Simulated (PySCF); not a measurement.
# C6H5O (SMILES Oc1cc[c]cc1) (doublet): what the fields show

```xyz
12

O     2.1043   -0.7656   -0.2894
C     0.8247   -0.3241   -0.1219
C    -0.2094   -1.2292   -0.3429
C    -1.5286   -0.8212   -0.1840
C    -1.7489    0.4727    0.1890
C    -0.7721    1.3948    0.4176
C     0.5491    0.9842    0.2575
H     2.7230   -0.0491   -0.1036
H     0.0303   -2.2391   -0.6369
H    -2.3359   -1.5169   -0.3524
H    -0.9932    2.4092    0.7125
H     1.3580    1.6835    0.4284
```

Geometry: GFN2-xTB.

Method: PySCF 2.14.0, density-fitted response routines, UKS B3LYP, pcH-1 on C H O, non-relativistic, mean-field spin-orbit, GIAO.

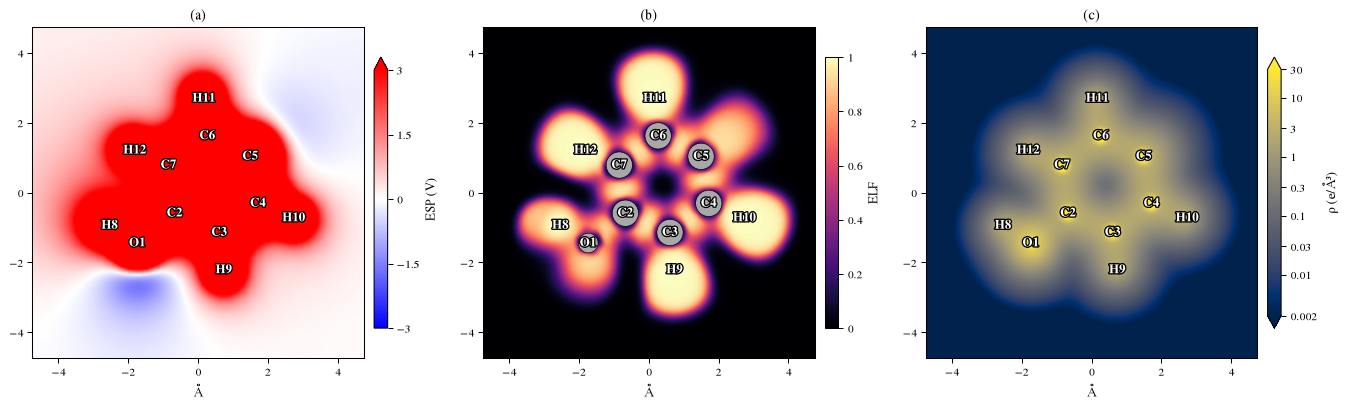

Figure 1. (a) molecular electrostatic potential; (b) electron localisation function; (c) total electron density on the molecular plane. Grey discs cover the atomic cores in the ELF map.

What do the fields say about this system?

Answer. The plane passes through O, C and H nuclei.
C–C (1.36 Å): ρ at the midpoint is about 2.2 e/Å³; the ELF peaks at about 0.95 between the atoms, as expected for localised, covalent bonding.
C–O (1.36 Å): ρ is about 2.3 e/Å³ halfway, with its minimum of 2 e/Å³ about 0.5 Å from C; the ELF peaks at about 0.90 between the atoms: a shared but strongly polarised pair.
O–H (0.96 Å): ρ at the midpoint is about 3.7 e/Å³; the ELF climbs to about 1 towards the hydrogen, as it does in any bond to H: a covalent bond by its length.
C–H (1.08 Å): the density is about 2.1 e/Å³ at the midpoint; the ELF climbs to about 1 towards the hydrogen; an ordinary covalent bond to hydrogen.
The ELF also peaks beside O1 and C5, away from the bonds: non-bonding electrons, paired or unpaired.
In this plane, outside the dense part of the molecule, the potential is most negative (−1.6 V) near O1.

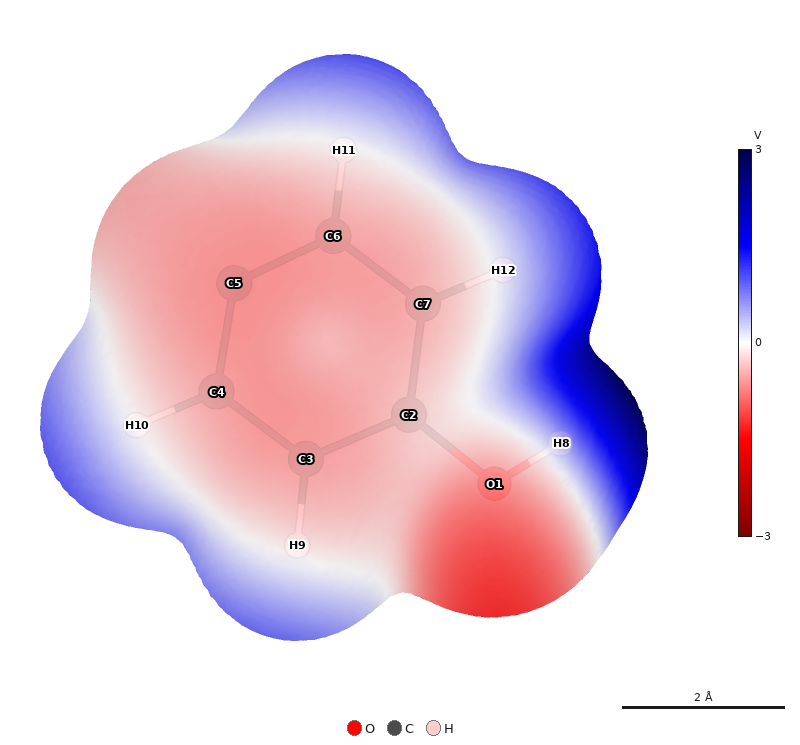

Figure 2. The molecular electrostatic potential painted on the density surface at 0.002 e/bohr³, seen across its widest extent; red is negative and blue positive.

Which sites attract a positive test charge, and which a negative one?

Answer. A positive charge is drawn to the negative regions and a negative charge to the positive ones. The most negative region (about −1.2 V) lies over O1, the most positive (about +2.8 V) over H8. O1 is a likely acceptor of a hydrogen bond.

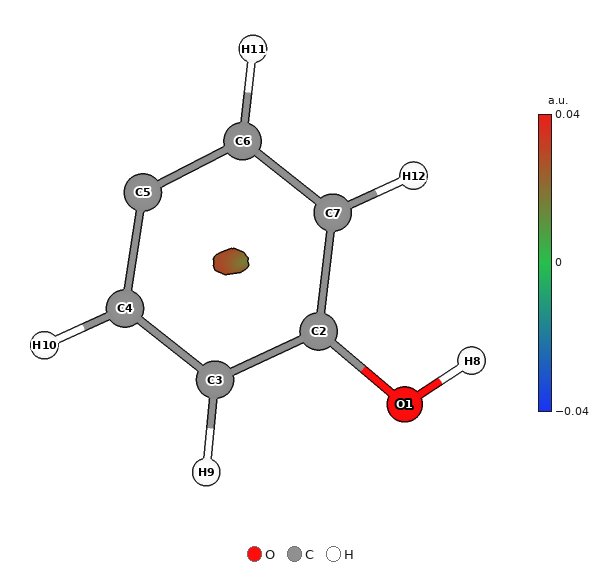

Figure 3. Non-covalent interaction (NCI) plot: the surface where the reduced density gradient is 0.5, for densities under 0.05 a.u., coloured by sign(λ₂)ρ; seen at a tilt.

Which non-covalent interactions does the plot reveal?

Answer. Inside the ring or cage of C2, C3, C4, C5, C6 and C7: steric crowding (red).

Time and hardware: the PySCF run behind this (12 atoms in its input) needed 39 s on one thread of Arm Neoverse V1, with a peak memory of 0.89 GiB. The host was shared with other jobs, which can slow a run.
